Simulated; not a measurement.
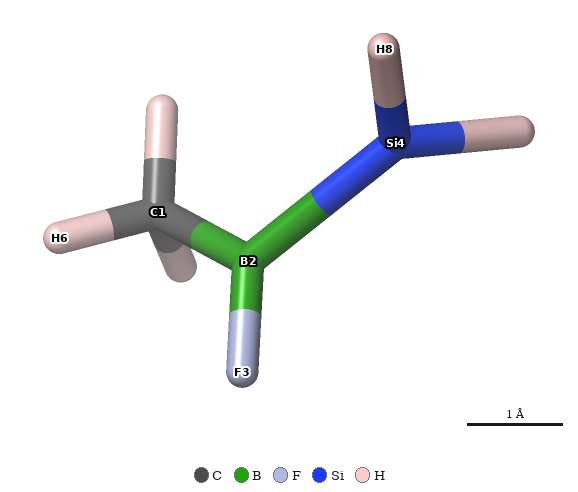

**Figure 1.** The structure as given in the input (stick view, seen at an oblique angle; atoms are numbered from 1 in the order of the input).

Run report: CH5BFSi (charge +1), nudged elastic band (part 1 of 2)

System: CH5BFSi, charge +1.
Method: RKS PBE0/def2-SVP.

The run did not end well. It belongs to a series of runs on one base structure; here: band between the two ends.

## Input file
```yaml
crystal:
  periodic: [false, false, false]
  atoms:
    - { symbol: C, position_ang: [0.246506, 1.083535, -0.799111] }
    - { symbol: B, position_ang: [0.712673, -0.146834, 0.000377] }
    - { symbol: F, position_ang: [1.947555, -0.535291, 0.145843] }
    - { symbol: Si, position_ang: [-0.721058, -1.293332, 0.976133] }
    - { symbol: H, position_ang: [0.5548, 1.978257, -0.220757] }
    - { symbol: H, position_ang: [0.802767, 1.131048, -1.75258] }
    - { symbol: H, position_ang: [-0.829782, 1.173918, -1.005013] }
    - { symbol: H, position_ang: [-1.425725, -2.443623, 0.346479] }
    - { symbol: H, position_ang: [-1.287745, -0.947678, 2.30864] }
total_charge: 1
basis:
  gaussian: { orbitals: def2-SVP }
hamiltonian:
  xc: pbe0
neb:
  order_check: false
  images: 7
  f_tol: 0.05
  max_iterations: 40
  final_atoms:
    - { symbol: C, position_ang: [-0.07551499, 0.92895974, -0.72442873] }
    - { symbol: B, position_ang: [0.55587346, -0.55103562, 0.52649045] }
    - { symbol: F, position_ang: [1.76511373, -0.74150564, 0.1762737] }
    - { symbol: Si, position_ang: [-0.7367747, -1.18272073, 2.01223613] }
    - { symbol: H, position_ang: [0.38212346, 1.21468434, 0.25384626] }
    - { symbol: H, position_ang: [0.60712919, 1.28681083, -1.50871655] }
    - { symbol: H, position_ang: [-1.0666224, 1.40326195, -0.73805778] }
    - { symbol: H, position_ang: [-1.16136386, -2.20546847, 0.952035] }
    - { symbol: H, position_ang: [-0.26997291, -0.1529864, -0.94966748] }
  initial_path:
    images:
      - { positions_ang: [[0.246506, 1.083535, -0.799111], [0.712673, -0.146834, 0.000377], [1.947555, -0.535291, 0.145843], [-0.721058, -1.293332, 0.976133], [0.5548, 1.978257, -0.220757], [0.802767, 1.131048, -1.75258], [-0.829782, 1.173918, -1.005013], [-1.425725, -2.443623, 0.346479], [-1.287745, -0.947678, 2.30864]] }
      - { positions_ang: [[0.2426116, 1.0908115, -0.73369911], [0.64056312, -0.20217642, -0.02446254], [1.83024035, -0.6671522, 0.00277859], [-0.77281202, -1.31635142, 0.98821926], [0.44673668, 1.92912491, -0.08586223], [0.86621227, 1.21915205, -1.59971498], [-0.79434294, 1.19443689, -1.03113723], [-1.27913252, -2.52762777, 0.62893136], [-1.18008554, -0.72021754, 1.85495787]] }
      - { positions_ang: [[0.2387172, 1.09808799, -0.66828722], [0.56845324, -0.25751883, -0.04930209], [1.7129257, -0.79901341, -0.14028581], [-0.82456605, -1.33937084, 1.00030553], [0.33867337, 1.87999281, 0.04903255], [0.92965755, 1.3072561, -1.44684996], [-0.75890388, 1.21495579, -1.05726146], [-1.13254004, -2.61163254, 0.91138372], [-1.07242609, -0.49275708, 1.40127574]] }
      - { positions_ang: [[0.2348228, 1.10536449, -0.60287533], [0.49634337, -0.31286125, -0.07414163], [1.59561106, -0.93087461, -0.28335022], [-0.87632007, -1.36239026, 1.01239179], [0.23061005, 1.83086072, 0.18392732], [0.99310282, 1.39536015, -1.29398494], [-0.72346483, 1.23547468, -1.08338568], [-0.98594756, -2.69563731, 1.19383609], [-0.96476663, -0.26529662, 0.94759361]] }
      - { positions_ang: [[0.2309284, 1.11264099, -0.53746345], [0.42423349, -0.36820366, -0.09898118], [1.47829641, -1.06273581, -0.42641463], [-0.9280741, -1.38540968, 1.02447806], [0.12254673, 1.78172863, 0.3188221], [1.0565481, 1.4834642, -1.14111992], [-0.68802577, 1.25599358, -1.10950991], [-0.83935508, -2.77964208, 1.47628845], [-0.85710718, -0.03783616, 0.49391148]] }
      - { positions_ang: [[0.15431755, 1.06672067, -0.58420477], [0.45714348, -0.41391165, 0.05738673], [1.55000074, -0.98242827, -0.27574254], [-0.88024925, -1.33473744, 1.27141758], [0.18744092, 1.63996755, 0.30257814], [0.94419337, 1.43430086, -1.23301908], [-0.78267493, 1.29281067, -1.01664688], [-0.91985727, -2.63609867, 1.34522509], [-0.71032361, -0.06662372, 0.13301674]] }
      - { positions_ang: [[0.07770671, 1.02080036, -0.63094609], [0.49005348, -0.45961964, 0.21375464], [1.62170507, -0.90212072, -0.12507046], [-0.8324244, -1.2840652, 1.51835709], [0.2523351, 1.49820648, 0.28633418], [0.83183864, 1.38513751, -1.32491824], [-0.87732408, 1.32962776, -0.92378385], [-1.00035947, -2.49255527, 1.21416172], [-0.56354004, -0.09541128, -0.227878]] }
      - { positions_ang: [[0.00109586, 0.97488005, -0.67768741], [0.52296347, -0.50532763, 0.37012254], [1.6934094, -0.82181318, 0.02560162], [-0.78459955, -1.23339297, 1.76529661], [0.31722928, 1.35644541, 0.27009022], [0.71948392, 1.33597417, -1.41681739], [-0.97197324, 1.36644486, -0.83092082], [-1.08086166, -2.34901187, 1.08309836], [-0.41675648, -0.12419884, -0.58877274]] }
      - { positions_ang: [[-0.07551499, 0.92895974, -0.72442873], [0.55587346, -0.55103562, 0.52649045], [1.76511373, -0.74150564, 0.1762737], [-0.7367747, -1.18272073, 2.01223613], [0.38212346, 1.21468434, 0.25384626], [0.60712919, 1.28681083, -1.50871655], [-1.0666224, 1.40326195, -0.73805778], [-1.16136386, -2.20546847, 0.952035], [-0.26997291, -0.1529864, -0.94966748]] }
```

Hardware: 2 threads of Intel Xeon @ 2.50GHz (Skylake/Cascade Lake), 16 GiB of memory available, shared host.

Launched with:
```bash
dft run input.yaml --threads 2 --pin off --max-ram 3072MiB --backend cpu --events-out ev --progress --plain --runs-dir out
```

## What the program printed
```
Engine: dft, x86_64-unknown-linux-gnu
Functional definition: PBE0
  parameter a = 0.25
  parameter kappa = 0.804
  parameter beta = 0.06672455060314922
  exchange = (1 - a)*pbe_x(kappa = kappa, mu = beta*pi^2/3) + a*exact_x
  correlation = pbe_c(beta = beta)
916 factors; integrals over basis functions are off by at most 3.1e-4 eV
mean field evaluation 1: about -12356.7744 eV, gradient 7.1e1 eV
mean field evaluation 2: about -12308.4902 eV, gradient 1.4e2 eV
mean field evaluation 4: about -12367.1978 eV, gradient 9.8e0 eV
mean field evaluation 8: about -12367.4978 eV, gradient 2.8e-1 eV
mean field evaluation 16: about -12367.4980 eV, gradient 1.8e-5 eV
mean field -12367.49804065 eV, -454.4971700026 hartree, gradient 1.8e-5 eV, S^2 0.000000; 0 other end points of the search recorded, 0 dependent functions left out
the calculation of the forces begins
reference -12367.49806601 eV, -454.4971709344 hartree; 19, 19 occupied and 66, 66 virtual orbitals, 916 factors
916 factors; integrals over basis functions are off by at most 1.1e-3 eV
mean field evaluation 32: about -12365.6480 eV, gradient 8.0e-5 eV
mean field -12365.64799084 eV, -454.4291819260 hartree, gradient 8.0e-5 eV, S^2 0.000000; 0 other end points of the search recorded, 0 dependent functions left out
[... from here on the field's lines of each further geometry are left out, up to the last ...]
NEB iter   1: max|band force component| = 2.887e1 eV/Å  barrier→ = 7.1907 eV  barrier← = 5.3406 eV  Δτ_max = 0.2000 Å  (327 SCF iters)
NEB iter   2: max|band force component| = 1.018e1 eV/Å  barrier→ = 3.7381 eV  barrier← = 1.8881 eV  Δτ_max = 0.1977 Å  (233 SCF iters)
NEB iter   3: max|band force component| = 4.390e0 eV/Å  barrier→ = 3.0039 eV  barrier← = 1.1539 eV  Δτ_max = 0.2000 Å  (226 SCF iters)
NEB iter   4: max|band force component| = 1.799e0 eV/Å  barrier→ = 3.1765 eV  barrier← = 1.3265 eV  Δτ_max = 0.2000 Å  (222 SCF iters)
NEB iter   5: max|band force component| = 1.904e0 eV/Å  barrier→ = 3.6157 eV  barrier← = 1.7657 eV  Δτ_max = 0.1002 Å  (216 SCF iters)
NEB iter   6: max|band force component| = 2.359e0 eV/Å  barrier→ = 3.2362 eV  barrier← = 1.3862 eV  Δτ_max = 0.1016 Å  (219 SCF iters)
NEB iter   7: max|band force component| = 2.271e0 eV/Å  barrier→ = 2.6995 eV  barrier← = 0.8495 eV  Δτ_max = 0.2000 Å  (211 SCF iters)
NEB iter   8: max|band force component| = 2.076e0 eV/Å  barrier→ = 2.2757 eV  barrier← = 0.4257 eV  Δτ_max = 0.2000 Å  (211 SCF iters)
NEB iter   9: max|band force component| = 1.114e0 eV/Å  barrier→ = 2.1710 eV  barrier← = 0.3209 eV  Δτ_max = 0.2000 Å  (208 SCF iters)
NEB iter  10: max|band force component| = 1.720e0 eV/Å  barrier→ = 2.1401 eV  barrier← = 0.2901 eV  Δτ_max = 0.1023 Å  (219 SCF iters)
NEB iter  11: max|band force component| = 1.135e0 eV/Å  barrier→ = 2.1094 eV  barrier← = 0.2593 eV  Δτ_max = 0.1005 Å  (207 SCF iters)
NEB iter  12: max|band force component| = 1.351e0 eV/Å  barrier→ = 2.1059 eV  barrier← = 0.2558 eV  Δτ_max = 0.0499 Å  (207 SCF iters)
NEB iter  13: max|band force component| = 4.333e-1 eV/Å  barrier→ = 2.1036 eV  barrier← = 0.2536 eV  CI = image 6  Δτ_max = 0.1008 Å  (212 SCF iters)
NEB iter  14: max|band force component| = 2.534e-1 eV/Å  barrier→ = 2.0835 eV  barrier← = 0.2334 eV  CI = image 6  Δτ_max = 0.1007 Å  (206 SCF iters)
NEB iter  15: max|band force component| = 3.283e-1 eV/Å  barrier→ = 2.0619 eV  barrier← = 0.2118 eV  CI = image 6  Δτ_max = 0.0502 Å  (208 SCF iters)
NEB iter  16: max|band force component| = 2.872e-1 eV/Å  barrier→ = 2.0510 eV  barrier← = 0.2009 eV  CI = image 6  Δτ_max = 0.0502 Å  (201 SCF iters)
NEB iter  17: max|band force component| = 3.805e-1 eV/Å  barrier→ = 2.0403 eV  barrier← = 0.1903 eV  CI = image 6  Δτ_max = 0.0250 Å  (212 SCF iters)
NEB iter  18: max|band force component| = 3.897e-1 eV/Å  barrier→ = 2.0352 eV  barrier← = 0.1851 eV  CI = image 6  Δτ_max = 0.0501 Å  (206 SCF iters)
NEB iter  19: max|band force component| = 4.329e-1 eV/Å  barrier→ = 2.0256 eV  barrier← = 0.1756 eV  CI = image 6  Δτ_max = 0.1002 Å  (206 SCF iters)
NEB iter  20: max|band force component| = 7.341e-1 eV/Å  barrier→ = 2.0088 eV  barrier← = 0.1588 eV  CI = image 6  Δτ_max = 0.0504 Å  (203 SCF iters)
NEB iter  21: max|band force component| = 7.316e-1 eV/Å  barrier→ = 2.0003 eV  barrier← = 0.1502 eV  CI = image 6  Δτ_max = 0.1016 Å  (211 SCF iters)
NEB iter  22: max|band force component| = 7.089e-1 eV/Å  barrier→ = 1.9877 eV  barrier← = 0.1376 eV  CI = image 6  Δτ_max = 0.1015 Å  (207 SCF iters)
NEB iter  23: max|band force component| = 4.260e-1 eV/Å  barrier→ = 1.9798 eV  barrier← = 0.1298 eV  CI = image 6  Δτ_max = 0.1009 Å  (208 SCF iters)
NEB iter  24: max|band force component| = 7.138e-1 eV/Å  barrier→ = 1.9731 eV  barrier← = 0.1231 eV  CI = image 6  Δτ_max = 0.0504 Å  (206 SCF iters)
NEB iter  25: max|band force component| = 4.753e-1 eV/Å  barrier→ = 1.9709 eV  barrier← = 0.1209 eV  CI = image 6  Δτ_max = 0.0502 Å  (209 SCF iters)
NEB iter  26: max|band force component| = 3.542e-1 eV/Å  barrier→ = 1.9693 eV  barrier← = 0.1192 eV  CI = image 6  Δτ_max = 0.0502 Å  (209 SCF iters)
NEB iter  27: max|band force component| = 4.590e-1 eV/Å  barrier→ = 1.9759 eV  barrier← = 0.1258 eV  CI = image 6  Δτ_max = 0.0506 Å  (200 SCF iters)
NEB iter  28: max|band force component| = 4.117e-1 eV/Å  barrier→ = 1.9735 eV  barrier← = 0.1234 eV  CI = image 6  Δτ_max = 0.1024 Å  (201 SCF iters)
NEB iter  29: max|band force component| = 4.305e-1 eV/Å  barrier→ = 1.9749 eV  barrier← = 0.1249 eV  CI = image 6  Δτ_max = 0.1030 Å  (206 SCF iters)
NEB iter  30: max|band force component| = 6.335e-1 eV/Å  barrier→ = 1.9905 eV  barrier← = 0.1405 eV  CI = image 6  Δτ_max = 0.0504 Å  (200 SCF iters)
NEB iter  31: max|band force component| = 6.734e-1 eV/Å  barrier→ = 1.9803 eV  barrier← = 0.1303 eV  CI = image 6  Δτ_max = 0.0501 Å  (209 SCF iters)
NEB iter  32: max|band force component| = 6.358e-1 eV/Å  barrier→ = 1.9832 eV  barrier← = 0.1332 eV  CI = image 6  Δτ_max = 0.1026 Å  (208 SCF iters)
NEB iter  33: max|band force component| = 5.472e-1 eV/Å  barrier→ = 1.9907 eV  barrier← = 0.1406 eV  CI = image 6  Δτ_max = 0.2000 Å  (204 SCF iters)
NEB iter  34: max|band force component| = 3.247e-1 eV/Å  barrier→ = 1.9988 eV  barrier← = 0.1487 eV  CI = image 6  Δτ_max = 0.2000 Å  (202 SCF iters)
NEB iter  35: max|band force component| = 7.642e-1 eV/Å  barrier→ = 2.0103 eV  barrier← = 0.1602 eV  CI = image 6  Δτ_max = 0.0994 Å  (205 SCF iters)
NEB iter  36: max|band force component| = 3.645e-1 eV/Å  barrier→ = 2.0256 eV  barrier← = 0.1755 eV  CI = image 6  Δτ_max = 0.1956 Å  (206 SCF iters)
NEB iter  37: max|band force component| = 4.338e-1 eV/Å  barrier→ = 2.0414 eV  barrier← = 0.1913 eV  CI = image 6  Δτ_max = 0.2000 Å  (210 SCF iters)
NEB iter  38: max|band force component| = 4.891e-1 eV/Å  barrier→ = 2.0587 eV  barrier← = 0.2086 eV  CI = image 6  Δτ_max = 0.1985 Å  (200 SCF iters)
NEB iter  39: max|band force component| = 9.440e-1 eV/Å  barrier→ = 2.1982 eV  barrier← = 0.3482 eV  CI = image 6  Δτ_max = 0.1008 Å  (200 SCF iters)
the calculation of the forces begins
reference -12365.37886674 eV, -454.4192917979 hartree; 19, 19 occupied and 66, 66 virtual orbitals, 916 factors
these checks for a lower state are left out or cut short: starts, cluster_reference, orbital_swaps, neighbouring_geometries, increment
916 factors; integrals over basis functions are off by at most 1.0e-3 eV
mean field evaluation 2112: about -12365.9091 eV, gradient 7.0e-6 eV
mean field -12365.90908542 eV, -454.4387769748 hartree, gradient 6.8e-6 eV, S^2 0.000000; 0 other end points of the search recorded, 0 dependent functions left out
the calculation of the forces begins
reference -12365.90910988 eV, -454.4387778737 hartree; 19, 19 occupied and 66, 66 virtual orbitals, 916 factors
NEB iter  40: max|band force component| = 7.506e-1 eV/Å  barrier→ = 2.1192 eV  barrier← = 0.2691 eV  CI = image 6  Δτ_max = 0.1990 Å  (205 SCF iters)
```

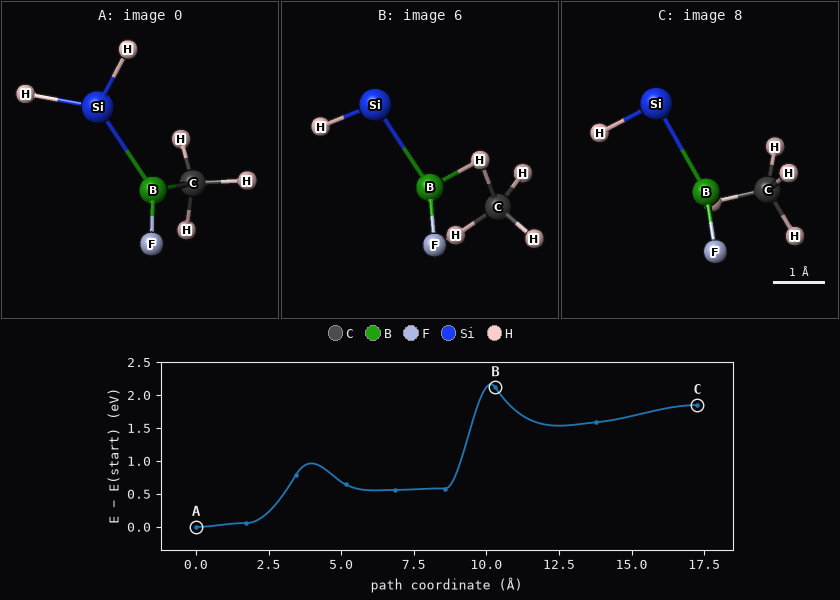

**Figure 2.** Images of the last band (counted from 0; ball-and-stick, seen at a tilt) above the energy along the path; the line is a cubic interpolation that uses the forces. The highest image is number 6, 2.119 eV above the start and 0.269 eV above the end (the climbing image); the end lies 1.850 eV above the start. The path is 17.27 Å long. The band had not converged after 40 iterations.

Run time: the PBE0/def2-SVP path search behind this (9 atoms in its input) lasted 14 min of wall time on 2 threads of Intel Xeon Platinum 8259CL (Skylake/Cascade Lake). The machine was shared with other jobs. The program was a development build.
